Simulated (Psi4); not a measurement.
**Field calculation of CH$_{3}$FSi**

- system: CH$_{3}$FSi, multiplicity 3
- method: ZAPT2/def2-SVPD, ROHF, in an applied electric field (Psi4 1.11)

The run did not end well. The geometry comes from this level: GFN2-xTB.

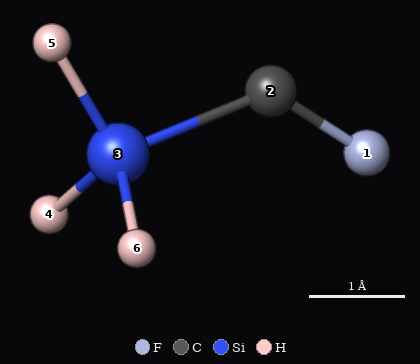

Fig. 1: The input geometry (ball-and-stick view, seen at a tilt; atoms are numbered from 1 in the order of the input). Bond lengths as drawn: C–F 1.32 Å, C–Si 1.84 Å and H–Si 1.46 to 1.47 Å.

Outcome:

- outcome: not converged
- hardware: 1 thread of Intel Xeon @ 2.50GHz (Skylake/Cascade Lake), 12 GiB of memory available, shared host
- wall time: 8.7 s
- peak memory: 0.28 GiB

Some settings of this run were drawn to be unusual or wrong (diis set to false; scf_initial_accelerator set to none; guess set to core; maxiter set to 50). The run did not converge: “Could not converge SCF iterations in 50 iterations.” Its last values aren't those of a finished run.

Input (calc.in):
```
memory 1600 MB

molecule molecule1 {
  0 3
  F      0.224090    -1.972460     1.187430
  C      0.716820    -1.061660     0.372510
  Si    -0.092860     0.468300    -0.264490
  H     -1.296310     0.138890    -1.040580
  H      0.933630     1.077090    -1.098720
  H     -0.485360     1.349840     0.843840
  symmetry c1
  no_reorient
  no_com
}

set {
  basis def2-SVPD
  reference rohf
  scf_type pk
  freeze_core true
  perturb_h true
  perturb_with dipole
  perturb_dipole [0.002, 0.0, 0.0]
  diis false
  scf_initial_accelerator none
  guess core
  maxiter 50
}

energy('zapt2')
```

Launch command:
```bash
psi4 calc.in calc.out -n 1
```

Log:
```
Psi4 1.11 release

   => Loading Basis Set <=

    Name: DEF2-SVPD
    Role: ORBITAL
    Keyword: BASIS

         ---------------------------------------------------------
                                   SCF
                             ROHF Reference
                        1 Threads,   1525 MiB Core
         ---------------------------------------------------------

  ==> Geometry <==

    Molecular point group: c1
    Full point group: C1

    Geometry (in Angstrom), charge = 0, multiplicity = 3:

       Center              X                  Y                   Z               Mass
    ------------   -----------------  -----------------  -----------------  -----------------
         F            0.224090000000    -1.972460000000     1.187430000000    18.998403162730
         C            0.716820000000    -1.061660000000     0.372510000000    12.000000000000
         SI          -0.092860000000     0.468300000000    -0.264490000000    27.976926534650
         H           -1.296310000000     0.138890000000    -1.040580000000     1.007825032230
         H            0.933630000000     1.077090000000    -1.098720000000     1.007825032230
         H           -0.485360000000     1.349840000000     0.843840000000     1.007825032230

  Running in c1 symmetry.

  Rotational constants: A =      1.67460  B =      0.12675  C =      0.12274 [cm^-1]
  Rotational constants: A =  50203.35363  B =   3799.83482  C =   3679.56556 [MHz]
  Nuclear repulsion =   92.517195329138232

  Charge       = 0
  Multiplicity = 3
  Electrons    = 32
  Nalpha       = 17
  Nbeta        = 15

  ==> Algorithm <==

  SCF Algorithm Type is PK.
  DIIS disabled.
  MOM disabled.
  Fractional occupation disabled.
  Guess Type is CORE.
  Energy threshold   = 1.00e-08
  Density threshold  = 1.00e-08
  Integral threshold = 1.00e-12

  ==> Primary Basis <==

  Basis Set: DEF2-SVPD
    Blend: DEF2-SVPD
    Number of shells: 39
    Number of basis functions: 91
    Number of Cartesian functions: 97
    Spherical Harmonics?: true
    Max angular momentum: 2

  ==> Integral Setup <==

  Using in-core PK algorithm.
   Calculation information:
      Number of atoms:                   6
      Number of AO shells:              39
      Number of primitives:             67
      Number of atomic orbitals:        97
      Number of basis functions:        91

      Integral cutoff                 1.00e-12
      Number of threads:                 1

  Performing in-core PK
  Using 17526782 doubles for integral storage.
  We computed 295208 shell quartets total.
  Whereas there are 304590 unique shell quartets.

  ==> DiskJK: Disk-Based J/K Matrices <==

    J tasked:                  Yes
    K tasked:                  Yes
    wK tasked:                  No
    Memory [MiB]:             1144
    Schwarz Cutoff:          1E-12

  Perturbing V by 0.002000 mu(x).
  Minimum eigenvalue in the overlap matrix is 4.5933218317E-04.
  Reciprocal condition number of the overlap matrix is 6.4345827432E-05.
    Using symmetric orthogonalization.

  ==> Pre-Iterations <==

  SCF Guess: Core (One-Electron) Hamiltonian.

   -------------------------------------------------------
    Irrep   Nso     Nmo     Nalpha   Nbeta   Ndocc  Nsocc
   -------------------------------------------------------
     A         91      91      17      15      15       2
   -------------------------------------------------------
    Total      91      91      17      15      15       2
   -------------------------------------------------------

  ==> Iterations <==

                        Total Energy        Delta E     RMS |[F,P]|

   @ROHF iter   1:  -409.50466255527755   -4.09505e+02   3.80561e-02
   @ROHF iter   2:  -384.98820539766444    2.45165e+01   2.24071e-02
   @ROHF iter   3:  -398.67033976402848   -1.36821e+01   4.96726e-02
   @ROHF iter   4:  -381.48588338174881    1.71845e+01   3.03221e-02
   @ROHF iter   5:  -301.54071475961342    7.99452e+01   9.25090e-02
   @ROHF iter   6:  -373.08090387284682   -7.15402e+01   3.15675e-02
   @ROHF iter   7:  -249.79399779978684    1.23287e+02   1.06560e-01
   @ROHF iter   8:  -371.56049217081733   -1.21766e+02   3.08086e-02
   @ROHF iter   9:  -249.34515203068537    1.22215e+02   1.06862e-01
   @ROHF iter  10:  -371.55724195503450   -1.22212e+02   3.08058e-02
   @ROHF iter  11:  -249.33379817489543    1.22223e+02   1.06870e-01
   @ROHF iter  12:  -371.55718028535665   -1.22223e+02   3.08056e-02
   @ROHF iter  13:  -249.33352104628460    1.22224e+02   1.06870e-01
   @ROHF iter  14:  -371.55717890388775   -1.22224e+02   3.08056e-02
   @ROHF iter  15:  -249.33351428580983    1.22224e+02   1.06870e-01
   @ROHF iter  16:  -371.55717887192037   -1.22224e+02   3.08056e-02
   @ROHF iter  17:  -249.33351412102360    1.22224e+02   1.06870e-01
   @ROHF iter  18:  -371.55717887118539   -1.22224e+02   3.08056e-02
   @ROHF iter  19:  -249.33351411700033    1.22224e+02   1.06870e-01
   @ROHF iter  20:  -371.55717887116913   -1.22224e+02   3.08056e-02
   @ROHF iter  21:  -249.33351411690484    1.22224e+02   1.06870e-01
   @ROHF iter  22:  -371.55717887116953   -1.22224e+02   3.08056e-02
   @ROHF iter  23:  -249.33351411690268    1.22224e+02   1.06870e-01
   @ROHF iter  24:  -371.55717887117061   -1.22224e+02   3.08056e-02
   @ROHF iter  25:  -249.33351411690018    1.22224e+02   1.06870e-01
   @ROHF iter  26:  -371.55717887116924   -1.22224e+02   3.08056e-02
   @ROHF iter  27:  -249.33351411690268    1.22224e+02   1.06870e-01
   @ROHF iter  28:  -371.55717887116845   -1.22224e+02   3.08056e-02
   @ROHF iter  29:  -249.33351411690472    1.22224e+02   1.06870e-01
   @ROHF iter  30:  -371.55717887116742   -1.22224e+02   3.08056e-02
   @ROHF iter  31:  -249.33351411690256    1.22224e+02   1.06870e-01
   @ROHF iter  32:  -371.55717887116975   -1.22224e+02   3.08056e-02
   @ROHF iter  33:  -249.33351411690069    1.22224e+02   1.06870e-01
   @ROHF iter  34:  -371.55717887116970   -1.22224e+02   3.08056e-02
   @ROHF iter  35:  -249.33351411690040    1.22224e+02   1.06870e-01
   @ROHF iter  36:  -371.55717887117106   -1.22224e+02   3.08056e-02
   @ROHF iter  37:  -249.33351411689870    1.22224e+02   1.06870e-01
   @ROHF iter  38:  -371.55717887116936   -1.22224e+02   3.08056e-02
   @ROHF iter  39:  -249.33351411690404    1.22224e+02   1.06870e-01
   @ROHF iter  40:  -371.55717887116953   -1.22224e+02   3.08056e-02
   @ROHF iter  41:  -249.33351411690313    1.22224e+02   1.06870e-01
   @ROHF iter  42:  -371.55717887116901   -1.22224e+02   3.08056e-02
   @ROHF iter  43:  -249.33351411690120    1.22224e+02   1.06870e-01
   @ROHF iter  44:  -371.55717887116913   -1.22224e+02   3.08056e-02
   @ROHF iter  45:  -249.33351411690097    1.22224e+02   1.06870e-01
   @ROHF iter  46:  -371.55717887116901   -1.22224e+02   3.08056e-02
   @ROHF iter  47:  -249.33351411690182    1.22224e+02   1.06870e-01
   @ROHF iter  48:  -371.55717887117117   -1.22224e+02   3.08056e-02
   @ROHF iter  49:  -249.33351411690251    1.22224e+02   1.06870e-01
   @ROHF iter  50:  -371.55717887116936   -1.22224e+02   3.08056e-02

PsiException: Could not converge SCF iterations in 50 iterations.

  Failed to converge.

psi4.driver.p4util.exceptions.SCFConvergenceError: Could not converge SCF iterations in 50 iterations.

Printing out the relevant lines from the Psithon --> Python processed input file:
    core.set_global_option("PERTURB_DIPOLE", [0.002, 0.0, 0.0])
    core.set_global_option("DIIS", "false")
    core.set_global_option("SCF_INITIAL_ACCELERATOR", "none")
    core.set_global_option("GUESS", "core")
    core.set_global_option("MAXITER", 50)
--> energy('zapt2')

!------------------------------------------------------!
!                                                      !
!  Could not converge SCF iterations in 50 iterations. !
!                                                      !
!------------------------------------------------------!

    Psi4 run time: 0:00:06.94
```
